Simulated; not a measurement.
# LiF: single-point calculation

LiF, multiplicity 3, computed with BLYP/STO-3G, UKS.

The geometry is that of the parent species in another charge or spin state. The geometry comes from this level: PBE0-D4/def2-TZVP.

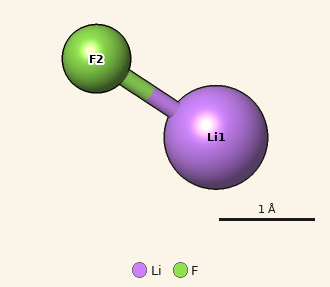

The structure (ball-and-stick view, seen at an oblique angle; atoms are numbered from 1 in the order of the input). Sticks mark near contacts. Bond lengths as drawn: F–Li 1.56 Å.

Summary

| quantity | value |
| --- | --- |
| outcome | converged |
| total energy | −105.633165 hartree |
| basis functions | 10 |
| ⟨S²⟩ | 2.000 |
| SCF solution under orbital rotations | stable |
| hardware | 1 thread of Arm Neoverse V1, 24 GiB of memory available, shared host |
| wall time | 3.6 s |
| peak memory | 0.1 GiB |

Input
```yaml
crystal:
  periodic: [false, false, false]
  atoms:
    - symbol: Li
      position_ang: [-0.664430, 0.218370, -0.344950]
    - symbol: F
      position_ang: [0.664430, -0.218370, 0.344950]
basis:
  gaussian:
    orbitals: STO-3G
magnetization:
  spin_polarized: true
  initial_magnetization: 2
hamiltonian:
  xc: {name: BLYP}
accuracy: high
```

Run as:
```bash
dft run molecule.yaml --threads 1 --pin off --max-ram 3480MiB --events-out events.jsonl --progress --plain --runs-dir runs
```

Output
```
Functional definition: BLYP
  name "BLYP"
  parameter beta = 0.0042
  parameter a = 0.04918
  parameter b = 0.132
  parameter c = 0.2533
  parameter d = 0.349
  exchange = b88_x(beta = beta)
  correlation = lyp_c(a = a, b = b, c = c, d = d)
150 factors; integrals over basis functions are off by at most 4.4e-7 eV
mean field evaluation 1: about -2870.3241 eV, gradient 2.3e1 eV
mean field evaluation 2: about -2872.8786 eV, gradient 9.1e0 eV
mean field evaluation 4: about -2874.2169 eV, gradient 2.6e-2 eV
mean field evaluation 8: about -2874.2135 eV, gradient 3.8e-4 eV
mean field evaluation 16: about -2874.2631 eV, gradient 3.4e-1 eV
mean field evaluation 32: about -2870.3241 eV, gradient 2.3e1 eV
mean field evaluation 64: about -2874.4248 eV, gradient 3.1e-4 eV
mean field evaluation 96: about -2874.3067 eV, gradient 9.6e-1 eV
mean field -2874.42480893 eV, -105.6331633732 hartree, gradient 1.2e-8 eV, S^2 2.000280; 9 other end points of the search recorded, 0 dependent functions left out
reference -2874.42484411 eV, -105.6331646658 hartree; 7, 5 occupied and 3, 5 virtual orbitals, 150 factors
Total energy: -2874.42484411 eV, -105.6331646658 hartree
```
